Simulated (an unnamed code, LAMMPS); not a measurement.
# Which site? N in place of O in glassy 67P2O5-33MgO (mol %) (80 atoms), part 3 of 5

At which site of glassy 67P2O5-33MgO (mol %) (80 atoms) does N in place of O cost least, and what about the site decides it?

unnamed code; Kohn-Sham DFT, PBE, PAW (set soft_2), plane waves.

The cell: 20 P, 5 Mg and 55 O. The quench rate of 25 K/ps is orders of magnitude faster than experiment. The network of bonds at the start is that of the classical potential that made the cell. The Brillouin zone is sampled at Γ only, in a cell whose shortest periodic width is 10 Å.

So far. Step 2 (Single point at the start): The r.m.s. force at the start is 1.5 eV/Å. Step 3 (Relaxation): The relaxation converged after 35 steps, 10.4 eV below its start, with a largest force component of 0.048 eV/Å.

## Step 5: N on a site of O, site O78

The site has 1 bonded neighbour (P) at 1.49 Å on average, by cutoffs that count no bonds between two metal atoms or like ions. The change is made in the relaxed cell and the atoms are relaxed again, with spin allowed.

The input, input.yaml:

```yaml
crystal:
  lattice:
    - [9.9517, 0.0, 0.0]
    - [0.0, 9.9517, 0.0]
    - [0.0, 0.0, 9.9517]
  atoms:
    [... atom lines 1 to 74 left out ...]
    - { symbol: O, position: [0.56319, 0.80796, 0.69182] }
    - { symbol: O, position: [0.99719, 0.65807, 0.87686] }
    - { symbol: O, position: [0.83519, 0.16522, 0.40126] }
    - { symbol: "N", position: [0.63386, 0.34704, 0.39609], spin: 0.6 }
    - { symbol: O, position: [0.54025, 0.52135, 0.23087] }
    - { symbol: O, position: [0.07204, 0.27062, 0.69123] }
magnetization:
  spin_polarized: true
kpoints:
  mp_grid: { grid: [1, 1, 1] }
hamiltonian:
  xc: pbe
scf:
  occupations: { method: fermi_dirac, width: 0.025 }
  lower_state_search: "off"
output:
  forces: true
  eigenvalues: true
relax:
  f_tol: 0.05
  max_steps: 90
```

Command:

```bash
$ dft run input.yaml --threads 4 --pin off --max-ram 8192MiB --backend cpu --events-out ev --progress --plain --runs-dir out
```

Numbers of over 12 decimals in the logs are rounded to 6 here.

Output:

```text
[...]
Crystal: 80 atoms, lattice volume = 985.580 Å³
Basis set: ecut = 420 eV, 19309 PW (Γ), exchange–correlation on 144×144×144 points (8 copies of the dense FFT grid, shifted against one another)
Bands: 321, of which v1, the nominal top of the filled ones, is band 240 counted from 1 (239 counted from 0)
Symmetry: 1 space group operations
[...]
k-points: 1
[...]
Starting moments: Σ|m| = 1.2 μB on 2 of 80 sites
[...]
SCF iter   1: F=—  HF=-55835.668989 eV  |F-HF|=—  |Δ(HF+E_count)|=         —  Δρ=6.45e-2 (↑6.22e-2 ↓6.45e-2)  dr2=1.78e2  dr2_m=2.53e-1  M=0.028 μB ∫|m|=0.248 μB  β_m=0.30  ethr=3.10e-3  ⟨swp⟩=7.0  Hψ=3142  notcnv=0  defer=55
[...]
spin=Collinear: Resta preconditioning applied to the charge; magnetization (m = ρ↑ − ρ↓) channel mixes plain (no charge-response kernel on spin).
SCF iter   2: F=—  HF=-55797.243828 eV  |F-HF|=—  |Δ(HF+E_count)|=    3.84e1  Δρ=3.29e-2 (↑3.21e-2 ↓3.29e-2)  dr2=4.56e1  dr2_m=2.37e-1  M=1.000 μB ∫|m|=1.028 μB  β_m=0.30  ethr=3.10e-3  ⟨swp⟩=3.0  Hψ=1190  notcnv=0  defer=146
SCF iter   3: F=—  HF=-55786.551305 eV  |F-HF|=—  |Δ(HF+E_count)|=    1.07e1  Δρ=1.82e-2 (↑1.71e-2 ↓1.82e-2)  dr2=8.10e0  dr2_m=1.50e-1  M=1.000 μB ∫|m|=1.173 μB  β_m=0.30  ethr=3.10e-3  ⟨swp⟩=3.5  Hψ=1424  notcnv=0  defer=154
[...]
SCF iter   8: F=—  HF=-55784.781617 eV  |F-HF|=—  |Δ(HF+E_count)|=   1.30e-2  Δρ=1.22e-3 (↑1.22e-3 ↓1.21e-3)  dr2=2.08e-3  dr2_m=1.27e-2  M=1.000 μB ∫|m|=1.063 μB  β_m=0.30  ethr=1.90e-6  ⟨swp⟩=3.0  Hψ=838  notcnv=0  defer=154
[...]
spin-set hold released at iteration 8 (site moments contracting): the magnetisation degrees of freedom join the quasi-Newton model from the next iteration; the mixer history was flushed
SCF iter   9: F=—  HF=-55784.788155 eV  |F-HF|=—  |Δ(HF+E_count)|=   6.54e-3  Δρ=9.23e-4 (↑9.16e-4 ↓9.23e-4)  dr2=1.18e-3  dr2_m=7.30e-3  M=1.000 μB ∫|m|=1.066 μB  β_m=0.65  ethr=4.34e-7  ⟨swp⟩=3.0  Hψ=851  notcnv=0  defer=154
SCF iter  10: F=—  HF=-55784.797732 eV  |F-HF|=—  |Δ(HF+E_count)|=   9.58e-3  Δρ=1.79e-4 (↑1.64e-4 ↓1.79e-4)  dr2=6.94e-4  dr2_m=5.90e-5  M=1.000 μB ∫|m|=1.079 μB  β_m=0.59  ethr=2.47e-7  ⟨swp⟩=3.5  Hψ=1309  notcnv=0  defer=154
[...]
SCF iter  13: F=-55784.797700 eV  HF=-55784.797705 eV  |F-HF|=4.42e-6  |Δ(HF+E_count)|=   1.01e-5  Δρ=3.51e-5 (↑1.64e-5 ↓3.51e-5)  dr2=1.12e-5  dr2_m=2.82e-6  M=1.000 μB ∫|m|=1.081 μB  β_m=0.94  ethr=4.39e-9  ⟨swp⟩=4.0  Hψ=2310  notcnv=0
SCF iter  14: F=-55784.797708 eV  HF=-55784.797709 eV  |F-HF|=1.21e-6  |Δ(HF+E_count)|=   4.04e-6  Δρ=2.05e-5 (↑8.50e-6 ↓2.05e-5)  dr2=3.56e-6  dr2_m=1.02e-6  M=1.000 μB ∫|m|=1.081 μB  ethr=2.34e-9  ⟨swp⟩=4.0  Hψ=2338  notcnv=0
SCF 1 converged in 14 iterations: F = -55784.797708 eV  dr2 = 3.56e-6
[...]
relax step   1: F+E_penalty+E_count = -55784.79770757 eV  Δ(F+E_penalty+E_count) = +0.000e0 eV  max|allowed force component| = 3.847e0 eV/Å  Δτ_max = 0.0000 Å  (14 SCF iters, dr2 threshold 6.25e-5 eV, accepted)
[... from here on, the SCF cycles and remarks between the steps are left out ...]
relax step   2: F+E_penalty+E_count = -55784.97154021 eV  Δ(F+E_penalty+E_count) = -1.738e-1 eV  max|allowed force component| = 1.977e0 eV/Å  Δτ_max = 0.0392 Å  (7 SCF iters, dr2 threshold 1.00e-4 eV, accepted)
relax step   3: F+E_penalty+E_count = -55785.07343458 eV  Δ(F+E_penalty+E_count) = -1.019e-1 eV  max|allowed force component| = 6.649e-1 eV/Å  Δτ_max = 0.0468 Å  (7 SCF iters, dr2 threshold 1.00e-4 eV, accepted)
relax step   4: F+E_penalty+E_count = -55785.04812040 eV  Δ(F+E_penalty+E_count) = +2.531e-2 eV  max|allowed force component| = 7.412e-1 eV/Å  Δτ_max = 0.2000 Å  (8 SCF iters, dr2 threshold 5.00e-5 eV, rejected (line search))
relax step   5: F+E_penalty+E_count = -55785.13011736 eV  Δ(F+E_penalty+E_count) = -5.668e-2 eV  max|allowed force component| = 3.841e-1 eV/Å  Δτ_max = 0.0880 Å  (11 SCF iters, accepted)
relax step   6: F+E_penalty+E_count = -55785.17584032 eV  Δ(F+E_penalty+E_count) = -4.572e-2 eV  max|allowed force component| = 2.875e-1 eV/Å  Δτ_max = 0.1000 Å  (8 SCF iters, dr2 threshold 1.67e-5 eV, accepted)
relax step   7: F+E_penalty+E_count = -55785.19334826 eV  Δ(F+E_penalty+E_count) = -1.751e-2 eV  max|allowed force component| = 3.206e-1 eV/Å  Δτ_max = 0.0260 Å  (6 SCF iters, dr2 threshold 2.76e-5 eV, accepted)
relax step   8: F+E_penalty+E_count = -55785.30803006 eV  Δ(F+E_penalty+E_count) = -1.147e-1 eV  max|allowed force component| = 4.619e-1 eV/Å  Δτ_max = 0.1929 Å  (7 SCF iters, dr2 threshold 5.76e-5 eV, accepted)
relax step   9: F+E_penalty+E_count = -55785.38595704 eV  Δ(F+E_penalty+E_count) = -7.793e-2 eV  max|allowed force component| = 1.006e0 eV/Å  Δτ_max = 0.1392 Å  (7 SCF iters, dr2 threshold 1.00e-4 eV, accepted)
relax step  10: F+E_penalty+E_count = -55785.43230157 eV  Δ(F+E_penalty+E_count) = -4.634e-2 eV  max|allowed force component| = 3.681e-1 eV/Å  Δτ_max = 0.0526 Å  (6 SCF iters, dr2 threshold 1.00e-4 eV, accepted)
[...]
relax step  14: F+E_penalty+E_count = -55785.66233116 eV  Δ(F+E_penalty+E_count) = -7.881e-2 eV  max|allowed force component| = 3.523e-1 eV/Å  Δτ_max = 0.1947 Å  (12 SCF iters, dr2 threshold 8.03e-6 eV, accepted)
relax step  15: F+E_penalty+E_count = -55785.69794403 eV  Δ(F+E_penalty+E_count) = -3.561e-2 eV  max|allowed force component| = 2.967e-1 eV/Å  Δτ_max = 0.1950 Å  (9 SCF iters, dr2 threshold 1.00e-4 eV, accepted)
relax step  16: F+E_penalty+E_count = -55785.73187516 eV  Δ(F+E_penalty+E_count) = -3.393e-2 eV  max|allowed force component| = 3.090e-1 eV/Å  Δτ_max = 0.0535 Å  (6 SCF iters, dr2 threshold 6.24e-5 eV, accepted)
relax step  17: F+E_penalty+E_count = -55785.76468673 eV  Δ(F+E_penalty+E_count) = -3.281e-2 eV  max|allowed force component| = 2.337e-1 eV/Å  Δτ_max = 0.0659 Å  (7 SCF iters, dr2 threshold 6.77e-5 eV, accepted)
relax step  18: F+E_penalty+E_count = -55785.80149633 eV  Δ(F+E_penalty+E_count) = -3.681e-2 eV  max|allowed force component| = 2.329e-1 eV/Å  Δτ_max = 0.1951 Å  (9 SCF iters, dr2 threshold 3.12e-5 eV, accepted)
relax step  19: F+E_penalty+E_count = -55785.81642997 eV  Δ(F+E_penalty+E_count) = -1.493e-2 eV  max|allowed force component| = 1.847e-1 eV/Å  Δτ_max = 0.0238 Å  (6 SCF iters, dr2 threshold 3.10e-5 eV, accepted)
relax step  20: F+E_penalty+E_count = -55785.82884157 eV  Δ(F+E_penalty+E_count) = -1.241e-2 eV  max|allowed force component| = 1.345e-1 eV/Å  Δτ_max = 0.0172 Å  (7 SCF iters, dr2 threshold 2.15e-5 eV, accepted)
relax step  21: F+E_penalty+E_count = -55785.76504537 eV  Δ(F+E_penalty+E_count) = +6.380e-2 eV  max|allowed force component| = 6.471e-1 eV/Å  Δτ_max = 0.2000 Å  (9 SCF iters, dr2 threshold 9.61e-6 eV, rejected (line search))
relax step  22: F+E_penalty+E_count = -55785.85274626 eV  Δ(F+E_penalty+E_count) = -2.390e-2 eV  max|allowed force component| = 1.184e-1 eV/Å  Δτ_max = 0.0515 Å  (11 SCF iters, accepted)
relax step  23: F+E_penalty+E_count = -55785.87023122 eV  Δ(F+E_penalty+E_count) = -1.748e-2 eV  max|allowed force component| = 1.553e-1 eV/Å  Δτ_max = 0.1000 Å  (9 SCF iters, dr2 threshold 7.45e-6 eV, accepted)
relax step  24: F+E_penalty+E_count = -55785.86722186 eV  Δ(F+E_penalty+E_count) = +3.009e-3 eV  max|allowed force component| = 5.564e-1 eV/Å  Δτ_max = 0.0910 Å  (9 SCF iters, dr2 threshold 1.87e-5 eV, rejected (line search))
relax step  25: F+E_penalty+E_count = -55785.88269456 eV  Δ(F+E_penalty+E_count) = -1.246e-2 eV  max|allowed force component| = 1.082e-1 eV/Å  Δτ_max = 0.0435 Å  (10 SCF iters, accepted)
relax step  26: F+E_penalty+E_count = -55785.89286231 eV  Δ(F+E_penalty+E_count) = -1.017e-2 eV  max|allowed force component| = 9.251e-2 eV/Å  Δτ_max = 0.0750 Å  (8 SCF iters, dr2 threshold 5.68e-6 eV, accepted)
relax step  27: F+E_penalty+E_count = -55785.89245163 eV  Δ(F+E_penalty+E_count) = +4.107e-4 eV  max|allowed force component| = 1.664e-1 eV/Å  Δτ_max = 0.0966 Å  (9 SCF iters, dr2 threshold 4.15e-6 eV, rejected (line search))
relax step  28: F+E_penalty+E_count = -55785.90339025 eV  Δ(F+E_penalty+E_count) = -1.053e-2 eV  max|allowed force component| = 1.005e-1 eV/Å  Δτ_max = 0.0483 Å  (10 SCF iters, accepted)
relax step  29: F+E_penalty+E_count = -55785.90473734 eV  Δ(F+E_penalty+E_count) = -1.347e-3 eV  max|allowed force component| = 8.765e-2 eV/Å  Δτ_max = 0.0534 Å  (8 SCF iters, dr2 threshold 7.39e-6 eV, accepted)
relax step  30: F+E_penalty+E_count = -55785.87354724 eV  Δ(F+E_penalty+E_count) = +3.119e-2 eV  max|allowed force component| = 3.464e-1 eV/Å  Δτ_max = 0.0844 Å  (7 SCF iters, dr2 threshold 5.85e-6 eV, rejected (line search))
relax step  31: F+E_penalty+E_count = -55785.90963569 eV  Δ(F+E_penalty+E_count) = -4.898e-3 eV  max|allowed force component| = 1.106e-1 eV/Å  Δτ_max = 0.0269 Å  (9 SCF iters, accepted)
relax step  32: F+E_penalty+E_count = -55785.90266509 eV  Δ(F+E_penalty+E_count) = +6.971e-3 eV  max|allowed force component| = 1.797e-1 eV/Å  Δτ_max = 0.0422 Å  (7 SCF iters, dr2 threshold 9.30e-6 eV, rejected (line search))
relax step  33: F+E_penalty+E_count = -55785.91070269 eV  Δ(F+E_penalty+E_count) = -1.067e-3 eV  max|allowed force component| = 1.095e-1 eV/Å  Δτ_max = 0.0134 Å  (9 SCF iters, accepted)
relax step  34: F+E_penalty+E_count = -55785.90833567 eV  Δ(F+E_penalty+E_count) = +2.367e-3 eV  max|allowed force component| = 1.841e-1 eV/Å  Δτ_max = 0.0207 Å  (6 SCF iters, dr2 threshold 1.18e-5 eV, rejected (line search))
relax step  35: F+E_penalty+E_count = -55785.91189881 eV  Δ(F+E_penalty+E_count) = -1.196e-3 eV  max|allowed force component| = 1.759e-2 eV/Å  Δτ_max = 0.0082 Å  (8 SCF iters, accepted)
SCF converged after 8 iterations
Magnetization: 1.0000 μB (240.0000 up, 239.0000 down)
Absolute magnetization: 1.1099 μB (∫|ρ↑−ρ↓|, with the PAW one-centre terms)
[...]
Per-site moments (μB) at R_I (Å): [(3.6145419257434314e-7, 0.608109), (-6.73159742056262e-8, 0.616334), (5.508699717722229e-6, 0.610874), (-3.719711416329419e-5, 0.607846), (2.360343416889719e-6, 0.636325), [...]
Free energy (F): -55785.911899 eV
[...]
Internal energy: -55785.911898 eV  (E = F + TS)
E sigma→0 (E₀):  -55785.911898 eV
Entropy (-TS):   -0.000001 eV (-0.000 meV/atom)
Fermi energy:    4.559459 eV
[...]
Σ components = -55785.911899   (vs F -55785.911899, Δ=0.00e0)
--- Forces (eV/Å), atoms counted from 1 ---
  atom   1  P     -0.00040969    -0.00055909     0.00032975
  atom   2  P     -0.00121066    -0.00899237    -0.00506548
  atom   3  P     -0.00659425    -0.00783684     0.00060946
  atom   4  P      0.00574449     0.00686764     0.00157288
[...]
atom  80  O      0.00336134     0.00042562    -0.00144439
  max |Σ_I F_I| component: 6.71e-5 eV/Å
--- Band table (eV) ---
[...]
--- Relaxed structure (35 steps of the walk, 28 accepted, 0 SCFs on fresh bases) ---
  F+E_penalty+E_count = -55785.91189881 eV   max|allowed force component| = 1.759e-2 eV/Å
  atoms:
    - { symbol: P, position: [0.943756, 0.775340, 0.295546] }
    - { symbol: P, position: [0.278196, 0.048623, 0.841030] }
    - { symbol: P, position: [0.619991, 0.840133, 0.837945] }
    - { symbol: P, position: [0.806714, 0.380010, 0.028999] }
[...]
- { symbol: O, position: [0.080949, 0.268754, 0.691475] }
```

It took 12 min on 4 threads of Arm Neoverse V2, shared host; peak memory 1.9 GiB; 47 min of CPU time.

The relaxation converged after 35 steps, 1.11 eV below its start, with a largest force component of 0.018 eV/Å.

A closer look about the N atom, after relaxation: 12 atoms, nearest first, numbered in the order of the input, with positions taken from that point.

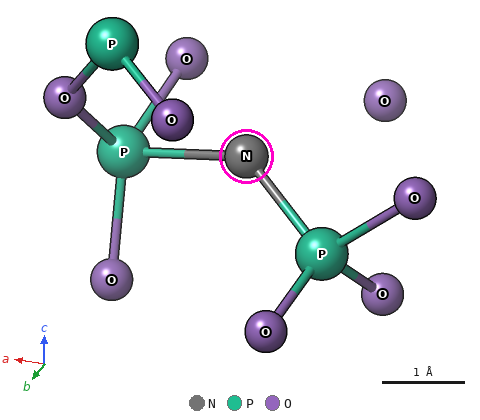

The atoms of the table, within 2.8 Å (arrows a, b, c point along x, y, z); some may hide others; the central atom is ringed.

| atom | x | y | z | distance (Å) | bonds | moment (μB) |
| --- | --- | --- | --- | --- | --- | --- |
| N78 | 0.00 | 0.00 | 0.00 | 0.00 | 2 | 0.44 |
| P14 | -1.24 | 0.75 | -0.76 | 1.64 | 4 | 0.00 |
| P7 | 1.73 | -0.36 | -0.41 | 1.81 | 5 | 0.00 |
| O66 | 2.13 | 0.67 | 0.77 | 2.36 | 2 | 0.04 |
| O77 | 1.46 | -1.94 | 0.15 | 2.43 | 2 | 0.01 |
| O40 | -1.67 | -0.28 | -1.76 | 2.44 | 1 | 0.15 |
| O64 | 1.66 | 0.26 | -1.86 | 2.51 | 2 | 0.00 |
| O58 | -2.50 | 0.88 | 0.28 | 2.67 | 2 | 0.00 |
| O79 | -1.04 | 2.22 | -1.15 | 2.71 | 3 | 0.01 |
| P12 | 1.27 | 1.34 | 1.99 | 2.72 | 4 | 0.00 |
| O60 | -0.90 | -2.58 | -0.34 | 2.75 | 2 | 0.00 |
| O48 | 0.17 | 2.25 | 1.58 | 2.76 | 2 | 0.02 |

The column of bonds counts only the pairs O-P within 2.11 Å, O-Mg within 2.73 Å, P-N within 1.96 Å; other neighbours, such as metal atoms beside each other in a compound, aren't counted, and periodic images can show an atom twice.

The largest move is 0.81 Å, by Mg21.

## Step 6: N on a site of O, site O70

The site has 3 bonded neighbours (Mg2P) at 1.99 Å on average. 

Input and log are left out; they have the form of those shown for this kind of step.

Run time: 2.2 min. Hardware: 4 threads of Arm Neoverse V2, shared host; peak memory 2 GiB.

The relaxation converged after 6 steps, 0.217 eV below its start, with a largest force component of 0.048 eV/Å.

Local excerpt of 12 atoms (numbers count through the whole input) about the N atom, after relaxation; x, y, z are measured from there.

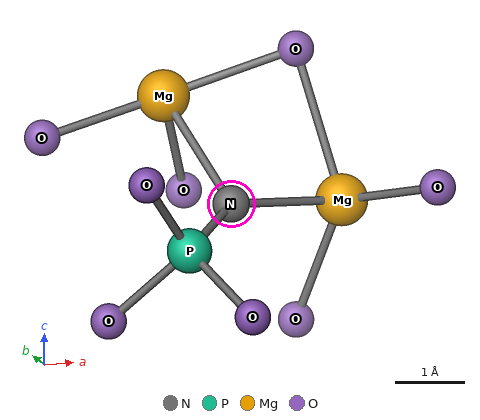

The atoms of the table, within 3.1 Å (arrows a, b, c point along x, y, z); some may hide others; the central atom is ringed.

| atom | x | y | z | distance (Å) | bonds | moment (μB) |
| --- | --- | --- | --- | --- | --- | --- |
| N70 | 0.00 | 0.00 | 0.00 | 0.00 | 3 | 0.47 |
| P8 | -0.99 | -1.21 | -0.37 | 1.61 | 4 | 0.00 |
| Mg21 | 1.94 | 0.90 | -0.27 | 2.15 | 5 | 0.00 |
| Mg25 | -0.51 | 1.76 | 1.25 | 2.22 | 5 | 0.00 |
| O35 | -2.04 | -0.64 | -1.48 | 2.60 | 2 | 0.03 |
| O32 | -1.80 | -1.75 | 0.78 | 2.62 | 2 | 0.05 |
| O75 | 1.40 | 1.41 | 1.91 | 2.76 | 3 | 0.01 |
| O58 | -0.41 | -2.50 | -1.11 | 2.77 | 2 | 0.00 |
| O54 | 0.10 | 2.78 | -0.42 | 2.82 | 2 | 0.01 |
| O27 | -2.39 | 1.60 | 0.79 | 2.98 | 2 | 0.00 |
| O48 | 2.92 | -0.72 | 0.21 | 3.01 | 2 | 0.00 |
| O36 | 1.47 | 1.67 | -2.19 | 3.12 | 2 | 0.00 |

The column of bonds counts only the pairs O-P within 2.11 Å, O-Mg within 2.52 Å, P-N within 2.02 Å, Mg-N within 2.62 Å; other neighbours, such as metal atoms beside each other in a compound, aren't counted, and periodic images can show an atom twice.

The largest move is 0.09 Å, by O58.

## Step 7: N on a site of O, site O55

The site has 2 bonded neighbours (P2) at 1.59 Å on average. 

Input and log are left out; they have the form of those shown for this kind of step.

It took 6.2 min on 4 threads of Arm Neoverse V2, shared host; peak memory 1.9 GiB.

The relaxation converged after 16 steps, 0.328 eV below its start, with a largest force component of 0.046 eV/Å.

(Continued in part 4 of 5.)

[Logs are printed without paths, hosts, clocks, repeated set-up lines and the standing remarks that a program may print on its own settings, such as how far it seeks lower states.]

[Hosts, paths, dates, database ids (printed as entryN), source tags and the programs' standing remarks are cut or masked in the printed files.]
